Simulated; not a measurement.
# Amorphous Ga2O3: valence band and core levels, part 7 of 7

Wanted: XPS lines and valence band of amorphous Ga2O3, from a random start taken through short hot and cool dynamics.

DFT, PBE, plane-wave PAW, default files, scalar-relativistic.

So far. Step 7 (Valence states): The largest force component on a free atom is 0.048 eV/Å, a little over the usual target of 0.03 eV/Å.

## 8. Core holes

XPS shifts tell sites apart. Each chosen atom gets a core hole in a self-consistent pass of its own.

input.yaml reads:

```yaml
crystal:
  lattice:
    - [7.7740536044, 0.0, 0.0]
    - [0.0, 7.7740536044, 0.0]
    - [0.0, 0.0, 7.7740536044]
  atoms:
    - { symbol: Ga_h, position: [0.5614302268, 0.8115324574, 0.7257706596] }
    - { symbol: Ga_h, position: [0.2145896201, 0.2980288322, 0.8423414977] }
    - { symbol: Ga_h, position: [-0.0745625676, 0.6900205539, 0.933062336] }
    - { symbol: Ga, position: [0.5500579419, 0.2384136327, 0.1263433547] }
    - { symbol: Ga, position: [0.2702281076, 0.5795041182, 0.4787914123] }
    - { symbol: Ga, position: [0.6335249035, 0.8514477807, 0.1944342602] }
    - { symbol: Ga, position: [0.3308879164, 0.5988751749, 0.0784981237] }
    - { symbol: Ga, position: [0.6557947616, 0.4960747989, 0.3741233802] }
    - { symbol: Ga, position: [0.5146939515, 0.1663835954, 0.6016243374] }
    - { symbol: Ga, position: [0.815343387, 0.1737082888, 0.8493149358] }
    - { symbol: Ga, position: [0.1151555047, 0.9636985086, 0.6394200262] }
    - { symbol: Ga, position: [0.5739672484, 0.4506180416, 0.7518949819] }
    - { symbol: Ga, position: [0.9795825003, 0.3098340908, 0.5375855614] }
    - { symbol: Ga, position: [0.0483963989, -0.114222636, 0.2914998596] }
    - { symbol: Ga, position: [1.0299478806, 0.3520485299, 0.1641592969] }
    - { symbol: Ga, position: [0.2724707333, 0.9507916167, -0.0292581321] }
    - { symbol: O_h, position: [0.180273727, 0.4201181648, 0.6280632308] }
    - { symbol: O_h, position: [0.2347475198, 0.8144382753, 0.1653672062] }
    - { symbol: O_h, position: [0.5526651841, 0.2811472411, 0.3583983607] }
    - { symbol: O, position: [0.7797635596, 0.3523023745, 0.6685006111] }
    - { symbol: O, position: [0.7156551058, 0.6491928638, 0.8276813276] }
    - { symbol: O, position: [0.6709381714, 0.9077326301, 0.4232816678] }
    - { symbol: O, position: [1.0759354002, 0.5035855245, -0.0265505754] }
    - { symbol: O, position: [0.7908722272, 0.2633397976, 0.0642901775] }
    - { symbol: O, position: [0.558788449, 0.6254057969, 0.1937416199] }
    - { symbol: O, position: [0.6748068231, 0.0195959945, 0.7506900058] }
    - { symbol: O, position: [0.3814629077, 0.7401240476, -0.1281218514] }
    - { symbol: O, position: [1.021214345, 0.1707296708, 0.7421796222] }
    - { symbol: O, position: [0.2377263608, 0.4694518368, 0.2692528139] }
    - { symbol: O, position: [0.4307961367, 0.3882215929, -0.0387930853] }
    - { symbol: O, position: [0.0433432675, 1.0891428532, 0.4235383747] }
    - { symbol: O, position: [0.3172230993, 0.0679763708, 0.7470352164] }
    - { symbol: O, position: [0.0529771034, 0.866243179, 0.850087447] }
    - { symbol: O, position: [0.4961506836, 0.933421194, 0.4998491544] }
    - { symbol: O, position: [0.5098843749, 0.5986515021, 0.5540869034] }
    - { symbol: O, position: [0.1644567701, 0.1752579099, 0.0564663375] }
    - { symbol: O, position: [0.8687177618, 0.812014145, 0.1475657389] }
    - { symbol: O, position: [0.1207146227, 0.7682398689, 0.4954790828] }
    - { symbol: O, position: [0.8950593185, 0.4458070672, 0.3514881246] }
    - { symbol: O, position: [0.5068599862, 0.01220991, 0.0745164974] }
kpoints:
  mp_grid: { grid: [2, 2, 2] }
scf:
  occupations: { method: fermi_dirac, width: 0.03 }
  n_extra_bands: 28
hamiltonian:
  xc: pbe
  pseudopotentials: { kind: paw }
output:
  forces: true
  core_levels:
    shells: { Ga_h: "2p", O_h: "1s" }
    counted_from: conduction_bottom
    add_spin: false
```

Run with:

```
$ dft run input.yaml --threads 8 --pin off --max-ram 40960MiB --backend cuda --events-out ev --progress --plain --runs-dir out
```

Numbers of over 12 decimals in the logs are rounded to 6 here.

The program printed:

```text
[...]
Crystal: 40 atoms, lattice volume = 469.832 Å³
Basis set: ecut = 420 eV, 9093 PW (Γ), exchange–correlation on 108×108×108 points (8 copies of the dense FFT grid, shifted against one another)
Bands: 204, of which v1, the nominal top of the filled ones, is band 176 counted from 1 (175 counted from 0)
Symmetry: 1 space group operations
[...]
k-points: 8
[...]
SCF iter   1: F=—  HF=-74149.245987 eV  |F-HF|=—  |Δ(HF+E_count)|=         —  Δρ=5.43e-3  dr2=2.49e-1  ethr=1.77e-3  ⟨swp⟩=6.0  Hψ=5476  notcnv=0  defer=97
[...]
SCF iter   6: F=—  HF=-74149.183266 eV  |F-HF|=—  |Δ(HF+E_count)|=   5.29e-4  Δρ=8.96e-5  dr2=4.14e-5  ethr=1.82e-7  ⟨swp⟩=2.0  Hψ=2862  notcnv=0  defer=178
[...]
SCF iter   9: F=—  HF=-74149.183990 eV  |F-HF|=—  |Δ(HF+E_count)|=   1.11e-6  Δρ=8.34e-6  dr2=3.20e-7  ethr=3.66e-10  ⟨swp⟩=2.0  Hψ=2862  notcnv=0  defer=178
[...]
SCF iter  11: F=-74149.183990 eV  HF=-74149.183990 eV  |F-HF|=5.65e-9  |Δ(HF+E_count)|=   3.46e-8  Δρ=1.40e-6  dr2=1.02e-8  ethr=2.84e-11  ⟨swp⟩=4.1  Hψ=5444  notcnv=0
SCF 1 converged in 11 iterations: F = -74149.183990 eV  dr2 = 1.02e-8
[...]
NSCF: frozen V_eff on 8 k-points
the band table was solved once the SCF had ended and its energy, with any forces and stress, was formed, with the checks that follow a solve (6124 applications of the Hamiltonian). They found nothing against the state; the energy, forces and stress were not computed again (output.eigenvalues in the input reference)
── core hole 1/6: 2p of Ga_h 0 ──
── 2p of Ga_h 0: 1122.758 eV over the cell without the hole, in 12 iterations ──
── core hole 2/6: 2p of Ga_h 1 ──
── 2p of Ga_h 1: 1122.744 eV over the cell without the hole, in 14 iterations ──
── core hole 3/6: 2p of Ga_h 2 ──
[...]
SCF converged after 11 iterations
[...]
--- Core levels from the conduction bottom, as differences alone (as output.core_levels.counted_from types it; a hole's nearest image at 7.8 Å) ---
  the holes have no spin, as output.core_levels.add_spin types it
  atom         alike  shell      binding/eV   shift/eV difference/eV images/eV   SCF
  Ga_h 0           1     2p               –     +0.000      1122.758         –    12
  Ga_h 1           1     2p               –     -0.014      1122.744         –    14
  Ga_h 2           1     2p               –     -0.159      1122.599         –    14
  O_h 16           1     1s               –     +0.000       530.367         –    11
  O_h 17           1     1s               –     -0.208       530.159         –    11
  O_h 18           1     1s               –     -0.202       530.166         –    12
  the dataset of Ga_h with a 2p hole: scattering error 0.006 eV; free atom: scalar-relativistic, large and small components
  the two lines of Ga_h's 2p: 2p1/2 +18.051 eV and 2p3/2 -9.026 eV off its levels, 1 : 2 in strength
  the dataset of O_h with a 1s hole: scattering error 0.001 eV (0.001 eV in the local channel); free atom: scalar-relativistic, large and small components
```

Wall time 5.3 s (1 × NVIDIA GB200 with 8 threads of Arm Neoverse V2, shared host); peak memory 1.5 GiB; 23 s of CPU time.

Each level is the free energy with the hole less that without it. The electron stays in the lowest empty state, so these are excitation energies, not binding energies. The hole's nearest image is 7.8 Å away, and the holes carry no spin, so absolute levels are rough.

| atom | region | shell | level (eV) | shift (eV) | potential at nucleus, shift (V) | j lines (eV) | doubts |
| --- | --- | --- | --- | --- | --- | --- | --- |
| Ga1 | - | 2p | 1122.76 | +0.16 | +0.07 | 1140.81 / 1113.73 | - |
| Ga2 | - | 2p | 1122.74 | +0.14 | +0.20 | 1140.79 / 1113.72 | - |
| Ga3 | - | 2p | 1122.60 | +0.00 | +0.00 | 1140.65 / 1113.57 | - |
| O17 | - | 1s | 530.37 | +0.20 | +0.04 | - | - |
| O18 | - | 1s | 530.16 | -0.01 | -0.26 | - | - |
| O19 | - | 1s | 530.17 | +0.00 | +0.00 | - | - |

Levels of p, d and f shells are means over their two j lines, weighted by degeneracy; the splitting comes from the atom's own solve. Shifts count from the last listed atom of each element. With the electron kept in the cell, its attraction to the hole differs by site and enters these shifts. A higher potential at the nucleus binds core electrons more tightly, so that column is a rough initial-state shift.

The Ga 2p3/2 lines of the listed atoms alone (other atoms of the cell aren't counted), as Gaussians 0.8 eV wide, no depth weighting. Intensity against Ga 2p3/2 level; read off at these points:

| Ga 2p3/2 level (eV) | intensity (%) |
| --- | --- |
| 1112.20 | 0.0125 |
| 1112.40 | 0.122 |
| 1112.60 | 0.846 |
| 1112.80 | 4.23 |
| 1113.00 | 15.2 |
| 1113.20 | 39.3 |
| 1113.40 | 73.0 |
| 1113.60 | 97.6 |
| 1113.67 | 100.0 |
| 1113.80 | 93.8 |
| 1114.00 | 64.6 |
| 1114.20 | 31.9 |
| 1114.40 | 11.3 |
| 1114.60 | 2.83 |
| 1114.80 | 0.509 |
| 1115.00 | 0.0650 |
| 1115.20 | 0.00591 |

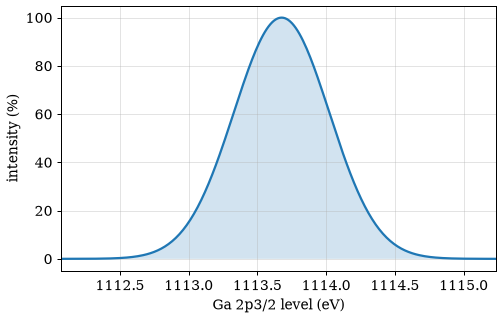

Intensity, plotted against Ga 2p3/2 level.

The O 1s lines of the listed atoms alone (other atoms of the cell aren't counted), as Gaussians 0.3 eV wide, no depth weighting. Intensity against O 1s level; read off at these points:

| O 1s level (eV) | intensity (%) |
| --- | --- |
| 529.6 | 0.00515 |
| 529.8 | 1.51 |
| 530.0 | 38.8 |
| 530.2 | 100.0 |
| 530.4 | 56.4 |
| 530.6 | 8.33 |
| 530.8 | 0.136 |
| 531.0 | 1.9e-4 |

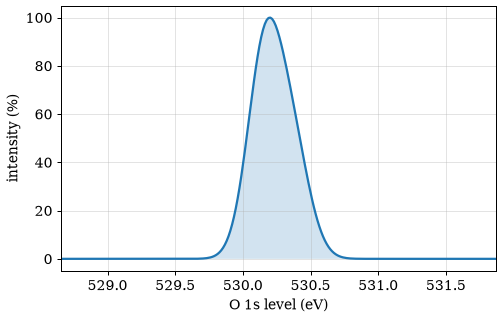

Intensity against O 1s level.

At this level the gap is 0.77 eV on the k-mesh of the self-consistent run, which can miss the band edges.

## 9. Outcome

```json
{
  "strongest listed peak within 13 eV of the zero, at 1486.7 eV": "7.9 eV binding, mostly Ga 4s",
  "strongest listed peak within 13 eV of the zero, at 21.2 eV": "2.9 eV binding, mostly O 2p",
  "spread of the Ga level over the listed sites": "0.16 eV",
  "spread of the O level over the listed sites": "0.21 eV"
}
```

In words: Over the listed sites the core levels spread as follows: Ga 0.16 eV and O 0.21 eV. Among the sites run, the most bound Ga 2p level is that of Ga1, bonded to 5 O; the least bound, 0.16 eV shallower, that of Ga3, bonded to 4 O. That is the order that electronegative neighbours give as a rule, though screening of the hole enters too. Among the sites run, the most bound O 1s level is that of O17, bonded to 3 Ga; the least bound, 0.21 eV shallower, that of O18, bonded to 3 Ga. These are excitation energies with the electron kept in the cell, so its attraction to the hole, which differs by site, enters the order. At 21.2 eV the valence spectrum has its highest listed peaks within 10.8 eV at 2.9 eV (O 2p), 4.3 eV (O 2p), 5.3 eV (O 2p), 5.6 eV (O 2p) and 6.1 eV (O 2p). At 1486.7 eV the valence spectrum has its highest listed peaks within 13 eV at 3.2 eV (O 2p), 4.4 eV (mixed, O 2p leading), 5.7 eV (mixed, O 2p leading), 7.9 eV (Ga 4s) and 8.5 eV (Ga 4s), and the deeper Ga 3d line at 15.0 eV is higher still (without the spin–orbit splitting that a measurement shows). The shell named is the one with most of the intensity, cross sections included, not always the one with most states there. In the main run, from 1486.7 eV towards hard X-rays the O 2s share grows by 17 points, as its cross section falls more slowly with photon energy than those of the shells it gains on. Semilocal functionals put filled localised shells such as Ga 3d too near the top of the filled states. The spectra rest on a 2×2×2 mesh, so closely spaced maxima can be ripples of the mesh. The dynamics last under a picosecond in a cell of a few dozen atoms, so the model holds more coordination defects than a real glass, and only a few sites got holes. The relaxed model holds 1 O–O bond under 1.6 Å, peroxide defects that a slower quench would remove.

[Logs are printed without paths, hosts, clocks, repeated set-up lines and the standing remarks that a program may print on its own settings, such as how far it seeks lower states.]

[Hosts, paths, dates, database ids (printed as entryN), source tags and the programs' standing remarks are cut or masked in the printed files.]

[Maps of the electrostatic potential energy from the program leave out the sawtooth potential of an applied field or a dipole correction, so their vacuum need not be flat; work functions include it.]
